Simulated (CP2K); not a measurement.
**GaClF (SMILES [F][Ga][Cl]) at GFN2-xTB**

Aim: the vertical ionisation energy of GaClF at GFN2-xTB, from 2 runs. 

The results are computed with CP2K 2026.2.

1 further run of the same task is left out (set aside as unsound or not needed).

**1. The system as given**

GaClF: 3 atoms, total charge 0, spin state doublet. As SMILES, `[F][Ga][Cl]`. The shape is that of a PBE0-D4/def2-TZVP optimisation.

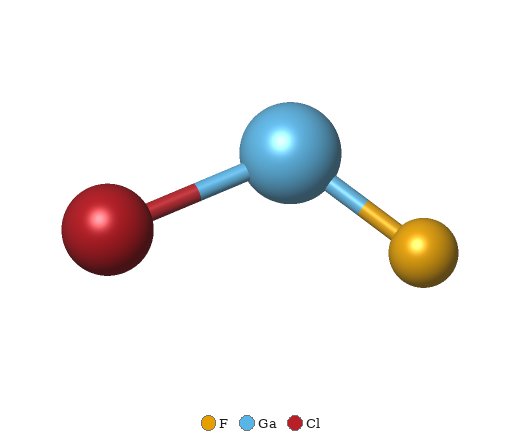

The structure, seen from a chosen angle (fluorine amber, gallium blue, chlorine red).

**2. Energy and gradient at GFN2-xTB**

File molecule.xyz:

```xyz
3

F     -1.421100     0.295900    -0.754800
Ga     0.066400     0.649600     0.112200
Cl     1.343900    -1.010300     0.629300
```

File run.inp:

```
&GLOBAL
   PROJECT run
   RUN_TYPE ENERGY_FORCE
   PRINT_LEVEL MEDIUM
&END GLOBAL
&FORCE_EVAL
   METHOD QUICKSTEP
   &DFT
      CHARGE 0
      MULTIPLICITY 2
      LSD T
      &QS
         METHOD XTB
         EPS_DEFAULT 1.0E-10
         &XTB
            GFN_TYPE TBLITE
            &TBLITE
               METHOD GFN2
            &END TBLITE
            CHECK_ATOMIC_CHARGES F
         &END XTB
      &END QS
      &POISSON
         PERIODIC NONE
         POISSON_SOLVER ANALYTIC
      &END POISSON
      &SCF
         SCF_GUESS ATOMIC
         EPS_SCF 1.0E-07
         MAX_SCF 150
         ADDED_MOS 4
         &DIAGONALIZATION
            ALGORITHM STANDARD
         &END DIAGONALIZATION
         &MIXING
            METHOD DIRECT_P_MIXING
            ALPHA 0.4
         &END MIXING
         &SMEAR ON
            METHOD FERMI_DIRAC
            ELECTRONIC_TEMPERATURE [K] 300
         &END SMEAR
      &END SCF
      &PRINT
         &MOMENTS
            PERIODIC F
            REFERENCE COM
            MAX_MOMENT 1
         &END MOMENTS
         &MO ON
            ENERGIES T
            OCCUPATION_NUMBERS T
            NDIGITS 6
            &EACH
               QS_SCF 0
            &END EACH
            ADD_LAST NUMERIC
         &END MO
         &HIRSHFELD OFF
         &END HIRSHFELD
      &END PRINT
   &END DFT
   &SUBSYS
      &CELL
         ABC [angstrom] 10.8 9.7 9.4
         PERIODIC NONE
      &END CELL
      &TOPOLOGY
         COORD_FILE_NAME molecule.xyz
         COORD_FILE_FORMAT XYZ
         &CENTER_COORDINATES
         &END CENTER_COORDINATES
      &END TOPOLOGY
   &END SUBSYS
   &PRINT
      &FORCES ON
      &END FORCES
   &END PRINT
&END FORCE_EVAL
```

The run is started by

```bash
OMP_NUM_THREADS=1 cp2k.psmp run.inp > run.out
```

The program printed:

```text
CP2K| version string:                                       CP2K version 2026.2
[...]
 GLOBAL| Method name                                                        CP2K
[...]
 GLOBAL| Run type                                                   ENERGY_FORCE
[...]
                             - Atoms:                                          3
[...]
                             - Spherical basis functions:                     22
[...]
 Number of electrons:                                                          9
[...]
  *** SCF run converged in    16 steps ***
[...]
  Fermi energy:                                                -0.40196444023960
[...]
 TB_DIPOLE| Moment [Debye]          1.62059019       0.81246931       0.99405679
 TB_DIPOLE| Derivative [a.u.]       0.00000000       0.00000000       0.00000000
[...]
 ENERGY| Total FORCE_EVAL ( QS ) energy [hartree]            -10.589487628566255
 FORCES| Atomic forces [hartree/bohr]
 FORCES|   Atom     x               y               z               |f|
 FORCES|      1 -9.24121090E-03 -1.66711135E-03 -5.32487059E-03   1.07950677E-02
 FORCES|      2  6.26737124E-03  4.91367762E-03  4.04960067E-03   8.93439621E-03
 FORCES|      3  2.97383965E-03 -3.24656627E-03  1.27526992E-03   4.58369155E-03
 FORCES| Sum     1.82145965E-17  5.20417043E-18 -5.42101086E-18
 FORCES| Total atomic force                                       1.97038644E-17
[...]
```

Run time: 0.88 s. Hardware: 1 thread of Intel Xeon 6975P-C (Granite Rapids), shared host; peak memory 0.18 GiB.

**3. The singlet cation, same level**

molecule.xyz is that of step 2.

File job.inp:

```
&GLOBAL
  PROJECT job
  RUN_TYPE ENERGY_FORCE
  PRINT_LEVEL MEDIUM
&END GLOBAL
&FORCE_EVAL
  METHOD Quickstep
  &DFT
    CHARGE 1
    &QS
      METHOD XTB
      EPS_DEFAULT 1.0E-10
      &XTB
        GFN_TYPE TBLITE
        &TBLITE
          METHOD GFN2
        &END TBLITE
        CHECK_ATOMIC_CHARGES F
      &END XTB
    &END QS
    &POISSON
      PERIODIC NONE
      POISSON_SOLVER ANALYTIC
    &END POISSON
    &SCF
      SCF_GUESS ATOMIC
      EPS_SCF 1.0E-07
      MAX_SCF 150
      ADDED_MOS 4
      &DIAGONALIZATION
        ALGORITHM STANDARD
      &END DIAGONALIZATION
      &MIXING
        METHOD DIRECT_P_MIXING
        ALPHA 0.4
      &END MIXING
      &SMEAR ON
        METHOD FERMI_DIRAC
        ELECTRONIC_TEMPERATURE [K] 300
      &END SMEAR
    &END SCF
    &PRINT
      &MOMENTS
        PERIODIC F
        REFERENCE COM
        MAX_MOMENT 1
      &END MOMENTS
      &MO ON
        ENERGIES T
        OCCUPATION_NUMBERS T
        NDIGITS 6
        &EACH
          QS_SCF 0
        &END EACH
        ADD_LAST NUMERIC
      &END MO
      &HIRSHFELD OFF
      &END HIRSHFELD
    &END PRINT
  &END DFT
  &SUBSYS
    &CELL
      ABC 10.8 9.7 9.4
      PERIODIC NONE
    &END CELL
    &TOPOLOGY
      COORD_FILE_NAME molecule.xyz
      COORD_FILE_FORMAT XYZ
      &CENTER_COORDINATES
      &END CENTER_COORDINATES
    &END TOPOLOGY
  &END SUBSYS
  &PRINT
    &FORCES ON
    &END FORCES
  &END PRINT
&END FORCE_EVAL
```

The run is started by

```bash
OMP_NUM_THREADS=1 cp2k.psmp -i job.inp > job.out 2>&1
```

The program printed:

```text
CP2K| version string:                                       CP2K version 2026.2
[...]
 GLOBAL| Method name                                                        CP2K
[...]
 GLOBAL| Run type                                                   ENERGY_FORCE
[...]
                             - Atoms:                                          3
[...]
                             - Spherical basis functions:                     22
[...]
 Number of electrons:                                                         16
[...]
  *** SCF run converged in    20 steps ***
[...]
  Fermi energy:                                                -0.70054978428224
[...]
 TB_DIPOLE| Moment [Debye]          2.33891418      -0.58538460       1.23100058
 TB_DIPOLE| Derivative [a.u.]       0.00000000       0.00000000       0.00000000
[...]
 ENERGY| Total FORCE_EVAL ( QS ) energy [hartree]            -10.050994494684959
 FORCES| Atomic forces [hartree/bohr]
 FORCES|   Atom     x               y               z               |f|
 FORCES|      1 -6.27982754E-04  1.00766965E-02  8.18708561E-04   1.01293859E-02
 FORCES|      2 -1.48266850E-04 -2.09750970E-02 -2.51239833E-03   2.11255491E-02
 FORCES|      3  7.76249604E-04  1.08984005E-02  1.69368977E-03   1.10565041E-02
 FORCES| Sum     1.21430643E-17 -1.56125113E-17  6.72205347E-18
 FORCES| Total atomic force                                       2.08899622E-17
[...]
```

Wall time 0.88 s (1 thread of Intel Xeon 6975P-C (Granite Rapids), shared host); peak memory 0.19 GiB.

**4. Outcome**

Level: GFN2-xTB.

| quantity | value |
| --- | --- |
| doublet GaClF: total energy | -10.58949 Eh |
| doublet GaClF: dipole moment (from atomic charges alone) | 2.07 D |
| doublet GaClF: HOMO energy (highest over α and β) | -11.11 eV |
| doublet GaClF: LUMO energy (lowest over α and β) | -10.77 eV |
| doublet GaClF: largest force on an atom | 0.555 eV/Å |
| singlet cation: total energy | -10.05099 Eh |
| singlet cation: HOMO energy | -19.86 eV |
| singlet cation: LUMO energy | -18.26 eV |
| singlet cation: HOMO–LUMO gap | 1.60 eV |
| singlet cation: largest force on an atom | 1.086 eV/Å |
| vertical ionisation energy (to the singlet cation) | 14.653 eV |

The vertical ionisation energy comes to 14.65 eV (1414 kJ/mol). The largest force (doublet GaClF) is 0.56 eV/Å: the shape isn't a stationary point for this species at this level. Only the singlet of the ionised species was computed; a triplet could lie lower. xTB total energies overstate such differences by several eV unless an empirical shift is taken off; none is applied here. The dipole (doublet GaClF) comes from point charges on the atoms alone, without atomic dipoles, so it is partial.
